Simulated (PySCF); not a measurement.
# Geometry relaxation, with input and output: CH₇NSi (part 1 of 2)

System: CH₇NSi.
Method: RKS PBE0-D4/def2-TZVP, density fitting (PySCF 2.14.0).

The geometry is a transition state displaced along its imaginary mode. The reaction was set up to form Si1–H2 and Si1–N3 and to break H2–N3 (atoms counted from 1 in the order of the input); sticks are drawn by distance alone.

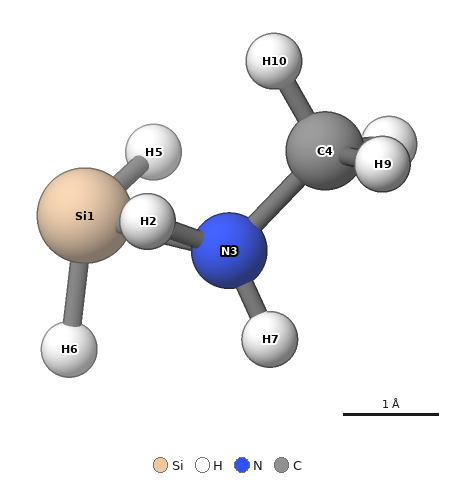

*The starting structure (ball-and-stick view, seen at a tilt; atoms are numbered from 1 in the order of the input).*

Bond lengths as drawn: C–H 1.09 to 1.10 Å, C–N 1.47 Å, H–N 1.03 to 1.04 Å, H–Si 1.48 to 1.52 Å and N–Si 1.99 Å.

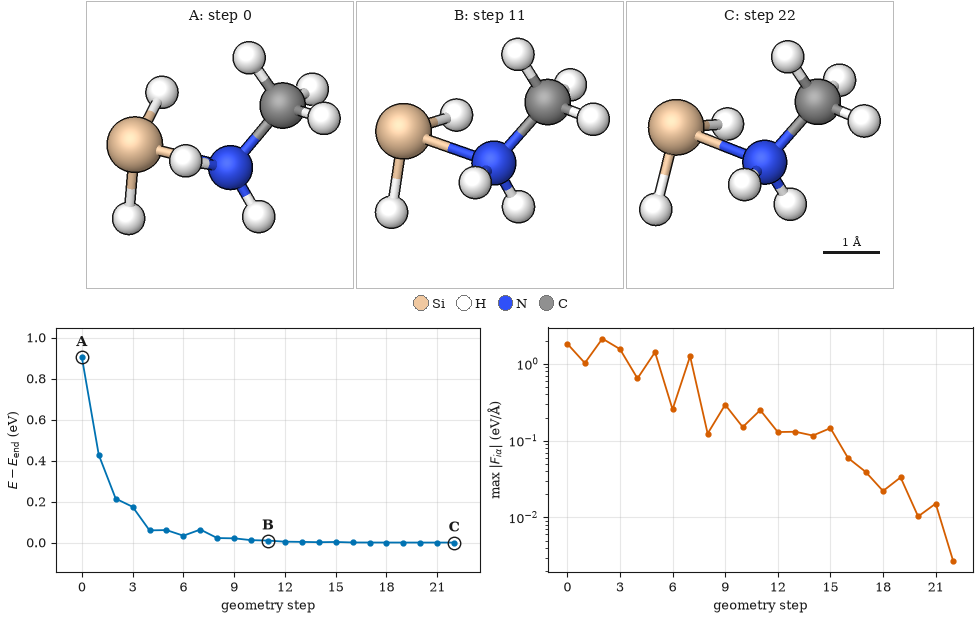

*Frames of the relaxation (ball-and-stick view, seen at a tilt) above the curves, on which the letters mark them (the first geometry is step 0 here and step 1 in the log).*

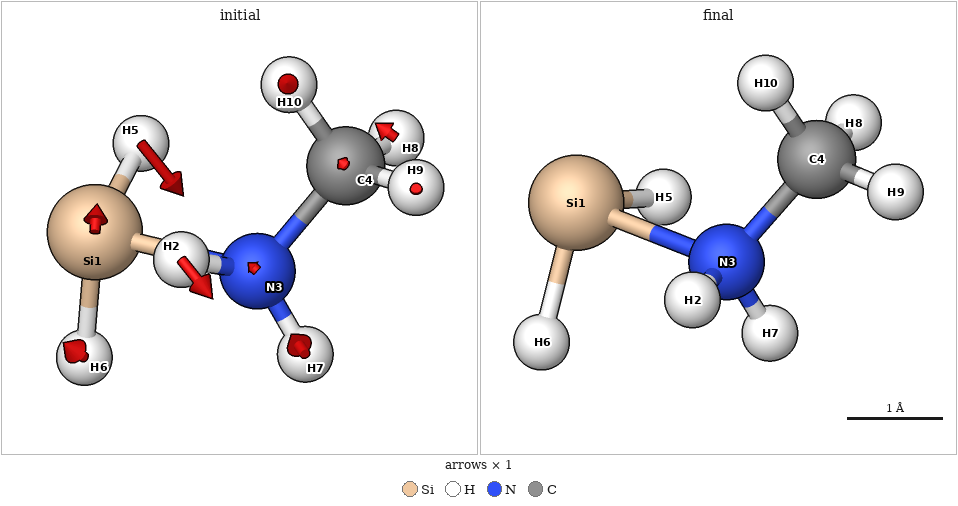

*Before (left) and after (right) the relaxation, at one scale (ball-and-stick view, seen at a tilt). The red arrows give the displacements, at true length.*

After 22 geometry steps the energy has fallen by 0.904 eV. The largest force component goes from 1.8 to 0.0027 eV/Å. The atom that moves furthest after the best rigid fit is H5 (0.78 Å). Largest moves by element: H 0.78 Å, Si 0.34 Å, N 0.14 Å, C 0.13 Å. Distances before and after: Si1–H6 1.485 → 1.530 Å, H2–N3 1.038 → 1.015 Å, Si1–N3 1.992 → 2.014 Å, N3–H7 1.028 → 1.014 Å. Among the angles that change: Si1–N3–H2 66.9° → 107.3°, H2–N3–H7 126.5° → 107.0°, N3–Si1–H5 101.0° → 88.3°. (Atoms are counted from 1 in the order of the input.)

The input that produced these results follows, with the program's output.

Input:
```python
import json, numpy as np
from pyscf import gto, scf, dft, mp, cc
EV, BOHR = 27.211386245988, 0.529177210903
mol = gto.M(atom="""
Si -1.080222 -1.380456 -0.219719
H 0.193239 -0.788446 0.983934
N 0.540688 -0.281846 0.147505
C 0.346828 1.152149 0.379608
H -1.844621 -0.464899 -1.162192
H -0.395484 -2.339346 -1.122800
H 1.418965 -0.461447 -0.355416
H 0.142776 1.700575 -0.545464
H 1.207994 1.612246 0.877149
H -0.530263 1.251569 1.017294
""", basis="def2-tzvp", charge=0, spin=0, max_memory=7225, verbose=0)
def mean_field(mol, dm=None):
    mf = dft.RKS(mol, xc="pbe0").density_fit()
    mf.conv_tol = 1e-9; mf.grids.level = 4
    mf.kernel(dm0=dm)
    if not mf.converged: mf = mf.newton().run(mf.mo_coeff, mf.mo_occ)
    assert mf.converged
    return mf
def d4(mol):
    from pyscf.dispersion.dftd4 import DFTD4Dispersion
    real = gto.M(atom=[(mol.atom_pure_symbol(i), mol.atom_coord(i)) for i in range(10)], unit='B', charge=mol.charge, spin=None, basis='def2-svp', verbose=0)
    r = DFTD4Dispersion(real, xc="pbe0", atm=True).get_dispersion(grad=True); return r["energy"], r["gradient"]
def energy_and_gradient(mol, dm=None):
    mf = mean_field(mol, dm); e, g = d4(mol)
    return mf, (mf.e_tot + e) * EV, (mf.nuc_grad_method().kernel()[:10] + g) * EV / BOHR
out = {}
# rational-function steps on a BFGS-updated Hessian; the first Hessian (eV/A^2) comes from GFN2-xTB
H = np.load("h0.npy"); x = mol.atom_coords(unit="A").ravel(); dm = old = None; trust = 0.2; steps = []
for it in range(90):
    mol.set_geom_(x.reshape(-1, 3), unit="A"); mf, e, g = energy_and_gradient(mol, dm); g = g.ravel(); dm = mf.make_rdm1()
    print(f"relax step {it + 1}: E = {e:.6f} eV, largest force component {abs(g).max():.4f} eV/A", flush=True); steps.append([e, x.reshape(-1, 3).tolist(), (-g).reshape(-1, 3).tolist()])
    if abs(g).max() < 0.008: out['converged'] = True; break
    if old is not None:
        s, z = x - old[0], g - old[1]
        if s @ z > 1e-8: H = H + np.outer(z, z) / (s @ z) - np.outer(H @ s, H @ s) / (s @ H @ s)
        trust = max(0.03, trust / 2) if e > old[2] + 1e-4 else min(0.35, trust * 1.3)
    w, V = np.linalg.eigh(H); w = np.maximum(abs(w), 0.08); f = V.T @ g; M = np.diag(np.append(w, 0.0)); M[-1, :-1] = M[:-1, -1] = f
    dx = V @ (-f / (w - np.linalg.eigvalsh(M)[0])); big = np.linalg.norm(dx.reshape(-1, 3), axis=1).max(); dx *= min(1, trust / big)
    old = (x, g, e); x = x + dx
out.update(energy=e, forces=steps[-1][2], positions=steps[-1][1], steps=steps)
out['s2'] = mf.spin_square()[0]; out['nelec'] = mol.nelec
print(f"Total energy {out['energy']:.6f} eV, <S^2> {out['s2']:.4f}")
json.dump(out, open("out.json", "w"), default=float)
```

Command:
```bash
OMP_NUM_THREADS=4 python run.py
```

What the program printed:
```
relax step 1: E = -10511.557102 eV, largest force component 1.8323 eV/A
relax step 2: E = -10512.033756 eV, largest force component 1.0281 eV/A
relax step 3: E = -10512.247127 eV, largest force component 2.1379 eV/A
relax step 4: E = -10512.287008 eV, largest force component 1.5613 eV/A
relax step 5: E = -10512.401893 eV, largest force component 0.6478 eV/A
relax step 6: E = -10512.400524 eV, largest force component 1.4243 eV/A
relax step 7: E = -10512.427890 eV, largest force component 0.2559 eV/A
relax step 8: E = -10512.397921 eV, largest force component 1.2584 eV/A
relax step 9: E = -10512.439401 eV, largest force component 0.1237 eV/A
relax step 10: E = -10512.440723 eV, largest force component 0.2944 eV/A
relax step 11: E = -10512.449581 eV, largest force component 0.1505 eV/A
relax step 12: E = -10512.451648 eV, largest force component 0.2503 eV/A
relax step 13: E = -10512.457051 eV, largest force component 0.1296 eV/A
relax step 14: E = -10512.458043 eV, largest force component 0.1308 eV/A
relax step 15: E = -10512.459605 eV, largest force component 0.1167 eV/A
relax step 16: E = -10512.458545 eV, largest force component 0.1458 eV/A
relax step 17: E = -10512.460892 eV, largest force component 0.0597 eV/A
relax step 18: E = -10512.461093 eV, largest force component 0.0394 eV/A
relax step 19: E = -10512.461214 eV, largest force component 0.0221 eV/A
relax step 20: E = -10512.461256 eV, largest force component 0.0333 eV/A
relax step 21: E = -10512.461315 eV, largest force component 0.0103 eV/A
relax step 22: E = -10512.461321 eV, largest force component 0.0151 eV/A
relax step 23: E = -10512.461341 eV, largest force component 0.0027 eV/A
Total energy -10512.461341 eV, <S^2> 0.0000
```

Trajectory as extended XYZ (Å, eV, eV/Å), 23 frames, from step=1 to step=23:
```
10
Properties=species:S:1:pos:R:3:forces:R:3 step=1 energy=-10511.55710
Si   -1.0802   -1.3805   -0.2197   -1.3835  -0.0743   0.0413
H     0.1932   -0.7884    0.9839    1.8323  -0.1734   0.6817
N     0.5407   -0.2818    0.1475   -0.2394   1.0682  -0.7651
C     0.3468    1.1521    0.3796   -0.0884   0.1069  -0.0734
H    -1.8446   -0.4649   -1.1622    0.3381  -0.0595  -0.2586
H    -0.3955   -2.3393   -1.1228    0.2359  -0.0849  -0.4847
H     1.4190   -0.4614   -0.3554   -0.5634  -0.5070   0.7892
H     0.1428    1.7006   -0.5455    0.0444  -0.2421  -0.0136
H     1.2080    1.6122    0.8771   -0.0906  -0.1520  -0.0004
H    -0.5303    1.2516    1.0173   -0.0855   0.1181   0.0836
10
Properties=species:S:1:pos:R:3:forces:R:3 step=2 energy=-10512.03376
Si   -1.1600   -1.4154   -0.2388   -0.6216   0.0768   0.3448
H     0.3819   -0.7467    1.0357    1.0281  -0.1931   0.6261
N     0.4888   -0.2825    0.1487   -0.0269   0.3904  -0.3991
C     0.3325    1.1576    0.3837   -0.0978   0.0534  -0.1118
H    -1.8337   -0.4595   -1.2060    0.2911  -0.0327  -0.3150
H    -0.3931   -2.3257   -1.1508    0.1190   0.0271  -0.4293
H     1.3744   -0.4947   -0.3218   -0.5206  -0.1504   0.2794
H     0.1469    1.6917   -0.5497    0.0102  -0.1634  -0.0295
H     1.2043    1.5997    0.8792   -0.0857  -0.1475  -0.0239
H    -0.5421    1.2757    1.0197   -0.0958   0.1395   0.0585
10
Properties=species:S:1:pos:R:3:forces:R:3 step=3 energy=-10512.24713
Si   -1.1842   -1.3967   -0.2130   -0.4613  -0.0724  -0.0711
H     0.6156   -0.7384    1.1492   -0.0186   0.7917  -1.8972
N     0.4425   -0.3101    0.1803    0.8377  -0.5890   2.1379
C     0.2887    1.1390    0.3847   -0.0733   0.0277  -0.0369
H    -1.7534   -0.4326   -1.2629    0.3015  -0.0420  -0.0044
H    -0.3908   -2.2696   -1.1768   -0.0015   0.0661  -0.0841
H     1.2833   -0.4948   -0.3730   -0.4032  -0.0714   0.0144
H     0.1015    1.6302   -0.5691   -0.0365  -0.0926  -0.0377
H     1.1734    1.5836    0.8524   -0.0805  -0.0916  -0.0354
H    -0.5766    1.2896    1.0282   -0.0643   0.0736   0.0145
10
Properties=species:S:1:pos:R:3:forces:R:3 step=4 energy=-10512.28701
Si   -1.2750   -1.3773   -0.3043    0.3699   0.5560  -1.1030
H     0.5983   -0.7413    1.2324    0.0951  -0.3756   1.5613
N     0.4238   -0.3498    0.3479   -0.6629   0.5714  -1.3431
C     0.2695    1.1179    0.4164   -0.0891  -0.0969  -0.1749
H    -1.5332   -0.3134   -1.4900    0.2126  -0.4825   0.8771
H    -0.3677   -2.1822   -1.2865   -0.2004   0.0708   0.4018
H     1.2321   -0.6069   -0.1968    0.0839   0.0571  -0.4762
H     0.1260    1.5071   -0.6053    0.0065  -0.2217   0.4541
H     1.1438    1.5898    0.8689    0.0154   0.0278   0.0111
H    -0.6176    1.3566    1.0174    0.1692  -0.1064  -0.2081
10
Properties=species:S:1:pos:R:3:forces:R:3 step=5 energy=-10512.40189
Si   -1.2299   -1.3568   -0.2793   -0.0503  -0.1445   0.2682
H     0.7011   -0.7494    1.1998    0.0949   0.1029  -0.2681
N     0.4523   -0.3433    0.2989    0.2197  -0.3203  -0.6478
C     0.2637    1.1056    0.4151    0.1226   0.0074   0.0744
H    -1.5713   -0.2990   -1.3112    0.1309   0.1719  -0.0974
H    -0.4023   -2.1894   -1.2575    0.0554   0.0325   0.0181
H     1.1900   -0.5642   -0.3880   -0.4550   0.1464   0.6387
H     0.0436    1.5099   -0.5715    0.0038  -0.0185   0.0149
H     1.1467    1.5969    0.8340   -0.0524   0.0011  -0.0318
H    -0.5936    1.2905    1.0599   -0.0694   0.0212   0.0308
10
Properties=species:S:1:pos:R:3:forces:R:3 step=6 energy=-10512.40052
Si   -1.2301   -1.3177   -0.2893   -0.2465   0.2633  -0.1596
H     0.6823   -0.7336    1.1818   -0.1869   0.1469  -0.6699
N     0.4312   -0.3523    0.2546   -0.0040  -0.1579   1.4243
C     0.2381    1.0911    0.4088   -0.0440   0.0755   0.0282
H    -1.4529   -0.2480   -1.3918    0.1063  -0.3038   0.1497
H    -0.3862   -2.2389   -1.1508    0.0342  -0.0768  -0.1461
H     1.2163   -0.5458   -0.3372    0.3349  -0.0898  -0.5107
H     0.0751    1.5241   -0.5692   -0.0129   0.1019  -0.2094
H     1.0897    1.5661    0.8941    0.0662   0.0485   0.0288
H    -0.6615    1.2566    0.9993   -0.0473  -0.0082   0.0648
10
Properties=species:S:1:pos:R:3:forces:R:3 step=7 energy=-10512.42789
Si   -1.2084   -1.3643   -0.2914    0.0872   0.0274  -0.0240
H     0.7089   -0.7507    1.1610    0.0179   0.1459  -0.0446
N     0.4476   -0.3300    0.2726   -0.1718  -0.2264   0.2559
C     0.2159    1.1084    0.4256    0.0488  -0.0391   0.0653
H    -1.4545   -0.3177   -1.3724    0.0100   0.0190  -0.0671
H    -0.3278   -2.2283   -1.1998   -0.0384  -0.0002   0.0355
H     1.2091   -0.5087   -0.3652    0.0975  -0.0071  -0.2134
H     0.0161    1.5290   -0.5554    0.0046   0.0406  -0.0749
H     1.0672    1.6119    0.8867    0.0128   0.0318  -0.0019
H    -0.6713    1.2517    1.0388   -0.0683   0.0082   0.0694
10
Properties=species:S:1:pos:R:3:forces:R:3 step=8 energy=-10512.39792
Si   -1.2630   -1.2687   -0.3170   -0.0143   0.1242  -0.3581
H     0.7167   -0.7542    1.1810    0.1813  -0.2329   0.0980
N     0.4329   -0.3528    0.3008    0.3762   0.2263  -1.2584
C     0.2341    1.0944    0.4506    0.0387   0.0990  -0.0411
H    -1.3800   -0.2724   -1.5288    0.2001  -0.3387   0.4583
H    -0.3819   -2.2638   -1.0914   -0.1210   0.0557   0.0422
H     1.1540   -0.5410   -0.4260   -0.6421   0.1126   0.9662
H     0.0135    1.5082   -0.5351   -0.0006  -0.0083   0.1204
H     1.1113    1.5924    0.8737   -0.0482  -0.0456  -0.0082
H    -0.6324    1.2587    1.0943    0.0299   0.0077  -0.0195
```

The PBE0-D4/def2-TZVP run behind this (10 atoms in its input) took 2.8 min (wall time) on 4 threads of Arm Neoverse V1. The host was shared with other jobs.
